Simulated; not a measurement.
# AsH₂+ (quintet): trial inputs and their diagnosis

1 input is run for AsH₂+ (quintet) as typed; the log has to tell whether the result can be used and what must change.

The runs use an electronic-structure code, Gaussian basis; the settings change from run to run.

13 further runs of the same task are left out: 2 that didn't finish, 11 set aside as unsound or not needed.

## Step 1: What is computed

The geometry is a PBE0/def2-TZVP stationary point (not a proven minimum) of the parent state, kept for this charge and spin. No spin-orbit coupling is included. The filled d shell of As may be among the frozen orbitals whatever the setting's name suggests; the logs give the count.

3 atoms, charge 1, spin multiplicity 5.

Atoms are counted from 1 here; the program's logs count them from 0.

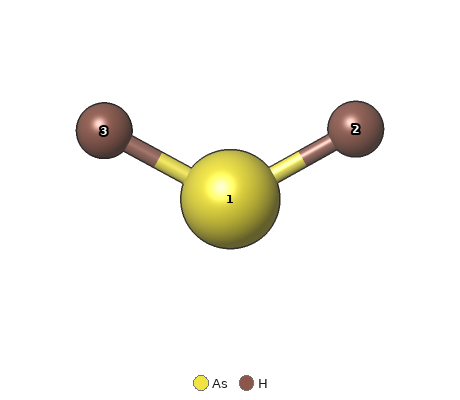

The structure; arsenic yellow, hydrogen brown; atoms are numbered from 1 in the order of the file.

## Step 2: Try 1

The input, in.yaml:

```yaml
crystal:
  periodic: [false, false, false]
  atoms:
    - {symbol: As, position_ang: [0.000000, -0.019098, 0.000000]}
    - {symbol: H, position_ang: [0.000000, 0.709797, -1.324011]}
    - {symbol: H, position_ang: [0.000000, 0.709797, 1.324011]}
basis:
  gaussian: {orbitals: cc-pVDZ}
total_charge: 1
magnetization: {spin_polarized: false, initial_magnetization: 4}
hamiltonian: {pseudopotentials: {relativity: scalar}}
correlation: {method: dmrg, electrons: outside_noble_gas}
output: {forces: true}
```

Started as:

```console
dft run in.yaml --threads 1 --pin off --events-out ev --progress --plain --max-ram 2393MiB
```

The log of the run:

```text
Error: YAML parse error: error: line 12 column 23: unknown variant `dmrg`, expected one of mp2, rpa, ccsd, ccsd_t, bccd, bccd_t, ccsdt, ccsdt_q, ccsdt_q_b, ccsdtq, fci, sc_nevpt2, fic_nevpt4_sd, fic_mrcisd_q, fic_mrcisd_q_relaxed
  --> <input>:12:23
   |
10 | magnetization: {spin_polarized: false, initial_magnetization: 4}
11 | hamiltonian: {pseudopotentials: {relativity: scalar}}
12 | correlation: {method: dmrg, electrons: outside_noble_gas}
   |                       ^ unknown variant `dmrg`, expected one of mp2, rpa, ccsd, ccsd_t, bccd, bccd_t, ccsdt, ccsdt_q, ccsdt_q_b, ccsdtq, fci, sc_nevpt2, fic_nevpt4_sd, fic_mrcisd_q, fic_mrcisd_q_relaxed
13 | output: {forces: true}
   |
```

Run time: 0.03 s. Hardware: 1 thread of Arm Neoverse N1, shared host.

**Diagnosis.** The run was refused. The method's name isn't one that the program knows. Fix: name one from the list in the message.

## Step 3: Summary

| try | level | ended | cause | time |
| --- | --- | --- | --- | --- |
| 1 | 'dmrg'/cc-pVDZ | refused | the method's name isn't one that the program knows | 0.03 s |

1 refused.
